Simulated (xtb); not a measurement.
**Frequency calculation of B4NH5**

The run: frequency calculation of B4NH5 (closo-2-NB4 (H on N)). Method and program: GFN2-xTB (xtb 6.7.1).

The geometry was optimised with GFN2-xTB.

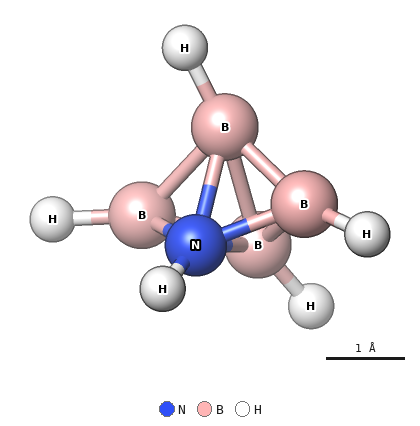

Figure 1. The structure (ball-and-stick view, seen at a tilt). Bond lengths as drawn: B–B 1.55 to 1.83 Å, B–H 1.16 to 1.17 Å, B–N 1.50 to 1.66 Å and H–N 1.01 Å.

### Input file (struc.xyz)
```
10
closo-2-NB4 (H on N)
N      0.08774     0.46874     0.56900
B      0.59545    -0.93029    -0.15501
B      0.70556     0.68355    -0.78141
B     -0.72521    -0.78906     0.65327
B     -0.74581     0.12759    -0.81972
H      0.20758     1.10736     1.34346
H      1.62528    -1.47079    -0.13872
H      1.58416     1.41931    -1.00376
H     -1.50975    -1.02221     1.48563
H     -1.82499     0.40580    -1.15274
```

### File .CHRG
```
0
```

### File .UHF
```
0
```

### File xcontrol
```
$symmetry
   desy=0.001
$end
```

Command:
```bash
xtb struc.xyz --hess --input xcontrol --gfn 2 --parallel 1 > out.txt
```

### The program's output
```
* xtb version 6.7.1
   ID    Z sym.   atoms
    1    7 N      1
    2    5 B      2-5
    3    1 H      6-10

           -------------------------------------------------
          |                Calculation Setup                |
           -------------------------------------------------

          program call               : xtb struc.xyz --hess --input xcontrol --gfn 2 --parallel 1
          coordinate file            : struc.xyz
          omp threads                :                     1

           -------------------------------------------------
          |                 G F N 2 - x T B                 |
           -------------------------------------------------

      * Hamiltonian:
        H0-scaling (s, p, d)           1.850000    2.230000    2.230000
        zeta-weighting                 0.500000
      * Dispersion:
        s8                             2.700000
        a1                             0.520000
        a2                             5.000000
        s9                             5.000000
      * Repulsion:
        kExp                           1.500000    1.000000
        rExp                           1.000000
      * Coulomb:
        alpha                          2.000000
        third order                    shell-resolved
        anisotropic                    true
        a3                             3.000000
        a5                             4.000000
        cn-shift                       1.200000
        cn-exp                         4.000000
        max-rad                        5.000000

          ...................................................
          :                      SETUP                      :
          :.................................................:
          :  # basis functions                  25          :
          :  # atomic orbitals                  25          :
          :  # shells                           15          :
          :  # electrons                        22          :
          :  max. iterations                   250          :
          :  Hamiltonian                  GFN2-xTB          :
          :  restarted?                      false          :
          :  GBSA solvation                  false          :
          :  PC potential                    false          :
          :  electronic temp.          300.0000000     K    :
          :  accuracy                    1.0000000          :
          :  -> integral cutoff          0.2500000E+02      :
          :  -> integral neglect         0.1000000E-07      :
          :  -> SCF convergence          0.1000000E-05 Eh   :
          :  -> wf. convergence          0.1000000E-03 e    :
          :  Broyden damping             0.4000000          :
          :  net charge                          0          :
          :  unpaired electrons                  0          :
          ...................................................

 iter      E             dE          RMSdq      gap      omega  full diag
   1    -10.3192936 -0.103193E+02  0.138E+01    3.71       0.0  T
   2    -10.4602037 -0.140910E+00  0.830E+00    4.11       1.0  T
   3    -10.4493924  0.108113E-01  0.257E+00    3.68       1.0  T
   4    -10.4675156 -0.181233E-01  0.147E+00    4.08       1.0  T
   5    -10.4897993 -0.222837E-01  0.404E-01    3.86       1.0  T
   6    -10.4902516 -0.452317E-03  0.184E-01    3.90       1.0  T
   7    -10.4902362  0.154514E-04  0.111E-01    3.89       1.0  T
   8    -10.4903245 -0.883456E-04  0.315E-02    3.90       1.0  T
   9    -10.4903262 -0.168316E-05  0.330E-02    3.90       1.0  T
  10    -10.4903333 -0.714874E-05  0.343E-03    3.90       9.2  T
  11    -10.4903333 -0.164565E-08  0.284E-03    3.90      11.1  T
  12    -10.4903334 -0.515804E-07  0.104E-03    3.90      30.5  T
  13    -10.4903334 -0.703883E-08  0.437E-04    3.90      72.3  T
  14    -10.4903334 -0.115431E-08  0.555E-05    3.90     569.6  T

   *** convergence criteria satisfied after 14 iterations ***

         #    Occupation            Energy/Eh            Energy/eV
      -------------------------------------------------------------
         1        2.0000           -0.5828068             -15.8590
       ...           ...                  ...                  ...
         5        2.0000           -0.4467007             -12.1553
         6        2.0000           -0.4304750             -11.7138
         7        2.0000           -0.4186838             -11.3930
         8        2.0000           -0.4110493             -11.1852
         9        2.0000           -0.3666043              -9.9758
        10        2.0000           -0.3481682              -9.4741
        11        2.0000           -0.3159715              -8.5980 (HOMO)
        12                         -0.1727181              -4.6999 (LUMO)
        13                         -0.1365176              -3.7148
        14                         -0.0802137              -2.1827
        15                          0.0130742               0.3558
        16                          0.0961530               2.6165
       ...                                ...                  ...
        25                          0.9749214              26.5290
      -------------------------------------------------------------
                  HL-Gap            0.1432534 Eh            3.8981 eV
             Fermi-level           -0.2443448 Eh           -6.6490 eV

 SCC (total)                   0 d,  0 h,  0 min,  0.014 sec
 SCC setup                      ...        0 min,  0.000 sec (  0.902%)
 Dispersion                     ...        0 min,  0.001 sec (  3.546%)
 classical contributions        ...        0 min,  0.000 sec (  0.169%)
 integral evaluation            ...        0 min,  0.002 sec ( 11.649%)
 iterations                     ...        0 min,  0.008 sec ( 53.576%)
 molecular gradient             ...        0 min,  0.004 sec ( 28.462%)
 printout                       ...        0 min,  0.000 sec (  1.513%)

         :::::::::::::::::::::::::::::::::::::::::::::::::::::
         ::                     SUMMARY                     ::
         :::::::::::::::::::::::::::::::::::::::::::::::::::::
         :: total energy             -10.353220459781 Eh    ::
         :: gradient norm              0.000103354680 Eh/a0 ::
         :: HOMO-LUMO gap              3.898122115264 eV    ::
         ::.................................................::
         :: SCC energy               -10.490331528554 Eh    ::
         :: -> isotropic ES            0.071020902668 Eh    ::
         :: -> anisotropic ES          0.003144848071 Eh    ::
         :: -> anisotropic XC          0.002078683464 Eh    ::
         :: -> dispersion             -0.005284367184 Eh    ::
         :: repulsion energy           0.137111068773 Eh    ::
         :: add. restraining           0.000000000000 Eh    ::
         :: total charge              -0.000000000000 e     ::
         :::::::::::::::::::::::::::::::::::::::::::::::::::::

           -------------------------------------------------
          |                Numerical Hessian                |
           -------------------------------------------------
step length          :   0.00500
SCC accuracy         :   0.30000
Hessian scale factor :   1.00000
frozen atoms in %    :   0.00000    0
RMS gradient         :   0.00010
estimated CPU  time      0.01 min

writing file <hessian>.

 projected vibrational frequencies (cm⁻¹)
eigval :       -0.00    -0.00    -0.00    -0.00     0.00     0.00
eigval :      298.07   375.70   395.61   501.45   604.00   651.32
eigval :      653.82   734.66   752.51   755.71   784.18   822.83
eigval :      823.92   862.10   944.00  1007.10  1026.59  1197.48
eigval :     1260.43  2661.66  2662.42  2679.62  2693.73  3365.47
           -------------------------------------------------
          |                Property Printout                |
           -------------------------------------------------

    * Orbital Energies and Occupations

         #    Occupation            Energy/Eh            Energy/eV
      -------------------------------------------------------------
         1        2.0000           -0.5828067             -15.8590
         2        2.0000           -0.5417592             -14.7420
         3        2.0000           -0.4974333             -13.5358
         4        2.0000           -0.4795041             -13.0480
         5        2.0000           -0.4467001             -12.1553
         6        2.0000           -0.4304744             -11.7138
         7        2.0000           -0.4186833             -11.3930
         8        2.0000           -0.4110490             -11.1852
         9        2.0000           -0.3666034              -9.9758
        10        2.0000           -0.3481672              -9.4741
        11        2.0000           -0.3159704              -8.5980 (HOMO)
        12                         -0.1727174              -4.6999 (LUMO)
        13                         -0.1365166              -3.7148
        14                         -0.0802127              -2.1827
        15                          0.0130747               0.3558
        16                          0.0961538               2.6165
        17                          0.1259945               3.4285
        18                          0.2328750               6.3369
        19                          0.3099008               8.4328
        20                          0.3514998               9.5648
        21                          0.4246000              11.5540
        22                          0.4474323              12.1753
       ...                                ...                  ...
        25                          0.9749225              26.5290
      -------------------------------------------------------------
                  HL-Gap            0.1432531 Eh            3.8981 eV
             Fermi-level           -0.2443439 Eh           -6.6489 eV

     #   Z          covCN         q      C6AA      α(0)
     1   7 N        4.141    -0.174    24.745     7.388
     2   5 B        4.509     0.113    20.746     7.339
     3   5 B        3.694     0.122    20.415     7.317
     4   5 B        3.694     0.122    20.412     7.316
     5   5 B        4.509     0.114    20.746     7.339
     6   1 H        0.860     0.119     1.629     1.999
     7   1 H        0.941    -0.088     5.167     3.554
     8   1 H        0.940    -0.120     6.325     3.932
     9   1 H        0.940    -0.120     6.325     3.932
    10   1 H        0.941    -0.088     5.167     3.554

 Mol. C6AA /au·bohr⁶  :       1151.775628
 Mol. C8AA /au·bohr⁸  :      30790.047046
 Mol. α(0) /au        :         53.669498

Wiberg/Mayer (AO) data.
largest (>0.10) Wiberg bond orders for each atom

 ---------------------------------------------------------------------------
     #   Z sym  total        # sym  WBO       # sym  WBO       # sym  WBO
 ---------------------------------------------------------------------------
     1   7 N    3.591 --     6 H    0.948     4 B    0.823     3 B    0.823
                             2 B    0.485     5 B    0.485
     2   5 B    3.459 --     4 B    1.016     7 H    0.944     3 B    0.529
                             1 N    0.485     5 B    0.445
     3   5 B    3.550 --     5 B    1.017     8 H    0.968     1 N    0.823
                             2 B    0.529     4 B    0.186
     4   5 B    3.550 --     2 B    1.016     9 H    0.968     1 N    0.823
                             5 B    0.529     3 B    0.186
     5   5 B    3.459 --     3 B    1.017    10 H    0.944     4 B    0.529
                             1 N    0.485     2 B    0.445
     6   1 H    0.986 --     1 N    0.948
     7   1 H    0.992 --     2 B    0.944
     8   1 H    0.986 --     3 B    0.968
     9   1 H    0.986 --     4 B    0.968
    10   1 H    0.992 --     5 B    0.944
 ---------------------------------------------------------------------------

Topologies differ in total number of bonds
Writing topology from bond orders to xtbtopo.mol

molecular dipole:
Molecule has no symmetry elements
It seems to be the C1 point group
                 x           y           z       tot (Debye)
 q only:       -0.002      -0.013      -0.016
   full:        0.120       0.643       0.781       2.588
molecular quadrupole (traceless):
                xx          xy          yy          xz          yz          zz
 q only:       -2.448      -0.556       0.979       1.357       2.062       1.469
  q+dip:        1.499      -0.535      -1.363       0.677       3.689      -0.135
   full:       -0.974      -0.955      -0.157       1.720       4.450       1.131

           -------------------------------------------------
          |               Frequency Printout                |
           -------------------------------------------------
 projected vibrational frequencies (cm⁻¹)
eigval :       -0.00    -0.00    -0.00    -0.00     0.00     0.00
eigval :      298.07   375.70   395.61   501.45   604.00   651.32
eigval :      653.82   734.66   752.51   755.71   784.18   822.83
eigval :      823.92   862.10   944.00  1007.10  1026.59  1197.48
eigval :     1260.43  2661.66  2662.42  2679.62  2693.73  3365.47
 reduced masses (amu)
   1:  8.87   2: 10.31   3:  9.93   4: 10.63   5:  8.81   6:  9.43   7:  8.55   8:  9.38
   9:  8.32  10:  7.86  11:  9.75  12:  5.01  13:  4.03  14:  2.80  15:  3.44  16:  3.13
  17:  3.68  18:  3.77  19:  2.80  20:  6.83  21:  7.63  22:  9.21  23:  3.10  24:  9.83
  25: 10.11  26:  1.83  27:  1.91  28:  1.98  29:  2.06  30:  1.87
 IR intensities (km·mol⁻¹)
   1:  0.30   2:  0.29   3:  2.24   4:  0.02   5:  5.99   6:  1.97   7:  0.70   8: 10.88
   9:  2.61  10: 49.82  11:  1.86  12: 18.16  13:  4.43  14: 44.01  15: 35.81  16: 59.70
  17:  0.11  18: 14.48  19:  7.04  20: 51.48  21: 31.47  22:176.33  23: 36.60  24: 13.18
  25: 16.49  26: 39.39  27:428.34  28:246.58  29:  8.59  30: 27.23
 Raman intensities (Ä⁴*amu⁻¹)
   1:  0.00   2:  0.00   3:  0.00   4:  0.00   5:  0.00   6:  0.00   7:  0.00   8:  0.00
   9:  0.00  10:  0.00  11:  0.00  12:  0.00  13:  0.00  14:  0.00  15:  0.00  16:  0.00
  17:  0.00  18:  0.00  19:  0.00  20:  0.00  21:  0.00  22:  0.00  23:  0.00  24:  0.00
  25:  0.00  26:  0.00  27:  0.00  28:  0.00  29:  0.00  30:  0.00
 output can be read by thermo (or use thermo option).
 writing <g98.out> molden fake output.
 recommended (thermochemical) frequency scaling factor: 1.0
           -------------------------------------------------
          |             Thermodynamic Functions             |
           -------------------------------------------------

c1  symmetry found (for desy threshold:  0.10E-02) used in thermo

          ...................................................
          :                      SETUP                      :
          :.................................................:
          :  # frequencies                          24      :
          :  # imaginary freq.                       0      :
          :  linear?                             false      :
          :  only rotor calc.                    false      :
          :  symmetry                               c1      :
          :  rotational number                       1      :
          :  scaling factor                  1.0000000      :
          :  rotor cutoff                   50.0000000 cm⁻¹ :
          :  imag. cutoff                  -20.0000000 cm⁻¹ :
          :.................................................:

    mode    ω/cm⁻¹     T·S(HO)/kcal·mol⁻¹    T·S(FR)/kcal·mol⁻¹   T·S(vib)
   ------------------------------------------------------------------------
       1    298.07    -0.42567 ( 99.92%)    -0.52739 (  0.08%)    -0.42575
   ------------------------------------------------------------------------

   temp. (K)  partition function   enthalpy   heat capacity  entropy
                                   cal/mol     cal/K/mol   cal/K/mol   J/K/mol
 298.15  VIB   2.82                 1528.875     15.013      7.188
         ROT  0.361E+05              888.752      2.981     23.833
         INT  0.102E+06             2417.628     17.994     31.021
         TR   0.476E+27             1481.254      4.968     38.290
         TOT                        3898.8815    22.9624    69.3104   289.9947

       T/K    H(0)-H(T)+PV         H(T)/Eh          T*S/Eh         G(T)/Eh
   ------------------------------------------------------------------------
    298.15    0.621326E-02    0.711738E-01    0.329316E-01    0.382422E-01
   ------------------------------------------------------------------------

         :::::::::::::::::::::::::::::::::::::::::::::::::::::
         ::                  THERMODYNAMIC                  ::
         :::::::::::::::::::::::::::::::::::::::::::::::::::::
         :: total free energy         -10.314978218983 Eh   ::
         ::.................................................::
         :: total energy              -10.353220459805 Eh   ::
         :: zero point energy           0.064960580981 Eh   ::
         :: G(RRHO) w/o ZPVE           -0.026718340159 Eh   ::
         :: G(RRHO) contrib.            0.038242240821 Eh   ::
         :::::::::::::::::::::::::::::::::::::::::::::::::::::

           -------------------------------------------------
          | TOTAL ENERGY              -10.353220459805 Eh   |
          | TOTAL ENTHALPY            -10.282046615649 Eh   |
          | TOTAL FREE ENERGY         -10.314978218983 Eh   |
          | GRADIENT NORM               0.000103682349 Eh/α |
          | HOMO-LUMO GAP               3.898114923576 eV   |
           -------------------------------------------------

------------------------------------------------------------------------
------------------------------------------------------------------------
 total:
 *  cpu-time:     0 d,  0 h,  0 min,  0.511 sec
 * ratio c/w:     0.978 speedup
 SCF:
 *  cpu-time:     0 d,  0 h,  0 min,  0.013 sec
 * ratio c/w:     0.873 speedup
 analytical hessian:
 *  cpu-time:     0 d,  0 h,  0 min,  0.477 sec
 * ratio c/w:     0.993 speedup
```

### File vibspectrum
```
$vibrational spectrum
#  mode     symmetry     wave number   IR intensity    selection rules
#                         cm**(-1)      (km*mol⁻¹)        IR
     1                      -0.00         0.00000          -
     2                      -0.00         0.00000          -
     3                      -0.00         0.00000          -
     4                      -0.00         0.00000          -
     5                       0.00         0.00000          -
     6                       0.00         0.00000          -
     7        a            298.07         0.69503         YES
     8        a            375.70        10.87561         YES
     9        a            395.61         2.61039         YES
    10        a            501.45        49.81835         YES
    11        a            604.00         1.86428         YES
    12        a            651.32        18.15892         YES
    13        a            653.82         4.42685         YES
    14        a            734.66        44.00897         YES
    15        a            752.51        35.81134         YES
    16        a            755.71        59.69815         YES
    17        a            784.18         0.11178         YES
    18        a            822.83        14.48279         YES
    19        a            823.92         7.03610         YES
    20        a            862.10        51.47511         YES
    21        a            944.00        31.47403         YES
    22        a           1007.10       176.32921         YES
    23        a           1026.59        36.60287         YES
    24        a           1197.48        13.18135         YES
    25        a           1260.43        16.49168         YES
    26        a           2661.66        39.39004         YES
    27        a           2662.42       428.33822         YES
    28        a           2679.62       246.57501         YES
    29        a           2693.73         8.59399         YES
    30        a           3365.47        27.23358         YES
$end
```

### Standard error
```
normal termination of xtb
```

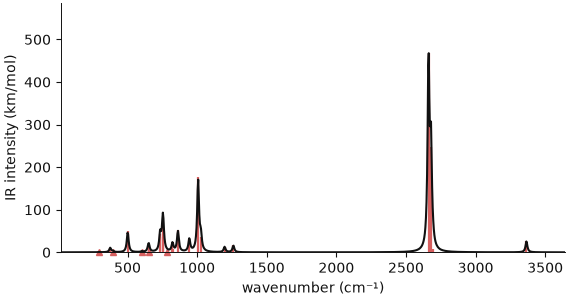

Figure 2. Harmonic infrared spectrum, unscaled: sticks (degenerate modes added up, dark ones marked on the axis) with a Lorentzian envelope of 16 cm⁻¹ full width, scaled to the tallest stick. 24 modes from 298 to 3365 cm⁻¹, none imaginary. The strongest line is at 2662 cm⁻¹ (468 km/mol).

### Results in brief

| quantity | value |
| --- | --- |
| outcome | converged |
| electrons treated | 22 |
| total energy | −10.353220 hartree |
| dispersion energy | −0.005284 hartree |
| basis functions | 25 |
| HOMO | −8.60 eV |
| LUMO | −4.70 eV |
| zero-point energy | 0.064961 hartree |
| dipole moment | 2.59 D |
| wavenumbers, lowest and highest | 298 and 3365 cm⁻¹ |
| hardware | 1 thread of Intel Xeon @ 2.50GHz (Skylake/Cascade Lake), 189 GiB of memory available, shared host |
| wall time | 0.57 s |
| peak memory | 0.073 GiB |

### Notes

Settings chosen away from the usual ones: method = gfn2-xtb; task = frequencies; x = {"symmetry_threshold": 0.001}; geo = {"prev": "A"}.
